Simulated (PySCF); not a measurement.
**C2H10N2Si2 (SMILES [SiH3]/N=C/CN[SiH3]): density, localisation and related maps**

```yaml
atoms:
  - { symbol: Si, position_ang: [2.6690, 0.4762, 0.5809] }
  - { symbol: N, position_ang: [1.1318, 0.0057, -0.0210] }
  - { symbol: C, position_ang: [0.5612, 0.0439, -1.1306] }
  - { symbol: C, position_ang: [-0.8454, -0.4517, -1.3096] }
  - { symbol: N, position_ang: [-1.4591, -0.9531, -0.1119] }
  - { symbol: Si, position_ang: [-2.0935, 0.1233, 1.0780] }
  - { symbol: H, position_ang: [3.2006, -0.7611, 1.1474] }
  - { symbol: H, position_ang: [3.6160, 1.0307, -0.3962] }
  - { symbol: H, position_ang: [2.3440, 1.4782, 1.5923] }
  - { symbol: H, position_ang: [1.0289, 0.4241, -2.0517] }
  - { symbol: H, position_ang: [-1.4510, 0.3746, -1.6964] }
  - { symbol: H, position_ang: [-0.8309, -1.2330, -2.0842] }
  - { symbol: H, position_ang: [-0.9239, -1.7299, 0.2511] }
  - { symbol: H, position_ang: [-3.1031, 0.9005, 0.3506] }
  - { symbol: H, position_ang: [-2.6873, -0.7761, 2.0645] }
  - { symbol: H, position_ang: [-1.1649, 1.0564, 1.7253] }
```

Geometry: GFN2-xTB.

Computed with PySCF 2.14.0, wB97X-D/def2-SVPD, SCF density, gas phase.

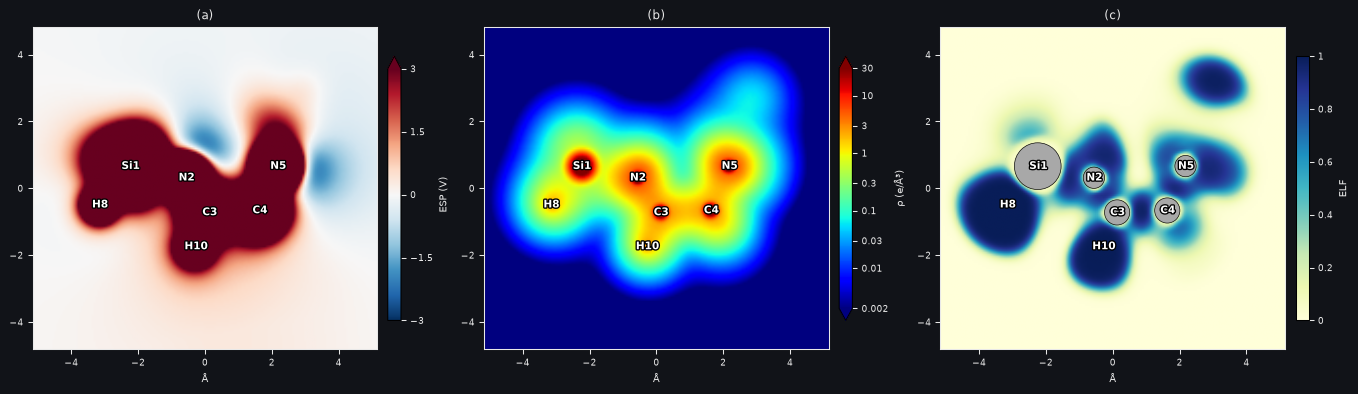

Figure 1. (a) electrostatic potential; (b) total electron density; (c) electron localisation function on the plane of atoms N2, C3 and H10. Grey discs cover the atomic cores in the ELF map.

Read the bonding off the picture.

Answer. Atoms in the plane: Si, N, C and H. C–N (1.25 Å): the density is about 2.9 e/Å³ at the midpoint; the ELF peaks at about 0.90 between the atoms (a short, multiple covalent bond). C–C (1.50 Å): the density is about 1.8 e/Å³ at the midpoint; the ELF peaks at about 0.95 between the atoms, as expected for a shared electron pair. Si–N (1.72 Å): ρ at the midpoint is about 1.1 e/Å³; the ELF peaks at about 0.90 between the atoms, as expected for a polar covalent bond. C–N (1.44 Å): ρ is about 2 e/Å³ halfway; the ELF peaks at about 0.95 between the atoms, as expected for localised, covalent bonding. C–H (1.10 Å): ρ at the midpoint is about 2 e/Å³; the ELF climbs to about 1 towards the hydrogen, as it does in any bond to H; an ordinary covalent bond to hydrogen. The ELF also peaks beside N5 and N2, away from the bonds: lone-pair regions. In this plane, outside the dense part of the molecule, the potential is most negative (−2.0 V) near N2.

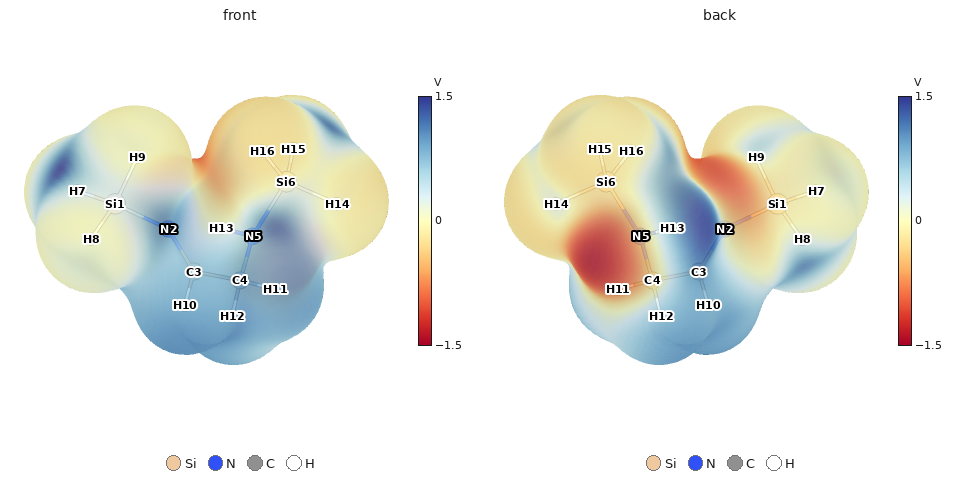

Figure 2. The electrostatic potential painted on the density surface at 0.002 e/bohr³, seen from the front and from behind; the colour scale runs from red (negative) to blue (positive).

Describe the electrostatic potential map.

Answer. The most negative region (about −1.3 V) lies over N5, the most positive (about +1.4 V) over Si1 and H13. N5 is a likely acceptor of a hydrogen bond.

How polar is the molecule by this calculation?

Answer. Its dipole moment is 1.83 D.

Timing: the TDDFT wB97X-D/def2-SVPD run behind this (16 atoms in its input) took 77 s of wall time on one thread of Arm Neoverse N1, with a peak memory of 0.88 GiB. The host was shared with other jobs.
